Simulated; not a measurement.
**Single-point calculation of Th2SbN2**

- system: Th2SbN2 (5 atoms in the cell)
- method: DFT, PBE, plane waves, PAW

The structure was built on a prototype by a generator; it need not be a known phase.

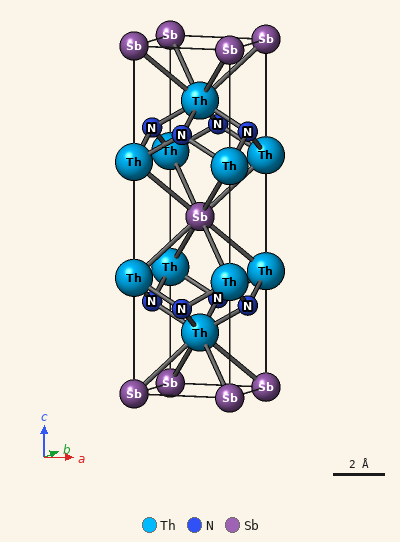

*The input geometry (ball-and-stick view of the cell 2 times as large as that of the calculation, set on its symmetry axes, seen slightly off an axis).*

### Input
```yaml
crystal:
  lattice:
    - [-2.0283441497, 2.0283441497, 6.9420907764]
    - [2.0283441497, -2.0283441497, 6.9420907764]
    - [2.0283441497, 2.0283441497, -6.9420907764]
  atoms:
    - { symbol: th, position: [0.333398314, 0.333398314, 0.0] }
    - { symbol: Th, position: [0.666601686, 0.666601686, 0.0] }
    - { symbol: "N", position: [0.75, 0.25, 0.5] }
    - { symbol: "N", position: [0.25, 0.75, 0.5] }
    - { symbol: Sb, position: [0.0, 0.0, 0.0] }
basis:
  ecutwfc: 420
  ecutrho_ratio: 4
kpoints:
  mp_grid: { grid: [10, 10, 10] }
hamiltonian:
  xc: pbe
scf:
  occupations: { method: gaussian, width: 0.05 }
  max_iter: 80
output:
  forces: true
  stress: true
```

Machine: 4 threads of Arm Neoverse V2, 24 GiB of memory available, shared host.

Run as:
```bash
dft run input.yaml --threads 4 --pin off --max-ram 8192MiB --backend cpu --events-out ev --progress --plain --runs-dir out
```

### Output
```
Error: YAML parse error: error: line 7 column 17: `th` is not an element symbol (H … Og, case-exact)
 --> <input>:7:17
  |
5 |     - [2.0283441497, 2.0283441497, -6.9420907764]
6 |   atoms:
7 |     - { symbol: th, position: [0.333398314, 0.333398314, 0.0] }
  |                 ^ `th` is not an element symbol (H … Og, case-exact)
8 |     - { symbol: Th, position: [0.666601686, 0.666601686, 0.0] }
9 |     - { symbol: "N", position: [0.75, 0.25, 0.5] }
  |
```

### What the run reported

```json
{"quantity": "outcome", "value": "refused by the program"}
{"quantity": "space group (tolerance 0.01 Å)", "value": "I4/mmm (139)"}
```

### What went wrong

A setting was made wrong on purpose: an unknown element (`crystal.atoms[0].symbol`). The program refused the input: “YAML parse error: error: line 7 column 17: `th` is not an element symbol (H … Og, case-exact) --> <input>:7:17 | 5 | - [2.0283441497, 2.0283441497, -6.9420907764] 6 | atoms: 7 | - { symbol: th, position: [0.333398314, 0.333398314, 0.0] } | ^ `th` is not an element symbol (H … Og, case-exact) 8 | - { symbol: Th, …”

The run behind this (5 atoms in its input) lasted 0.02 s of wall time on 4 threads of Arm Neoverse V2. The machine was shared, so the time is rough. The program was a development build.
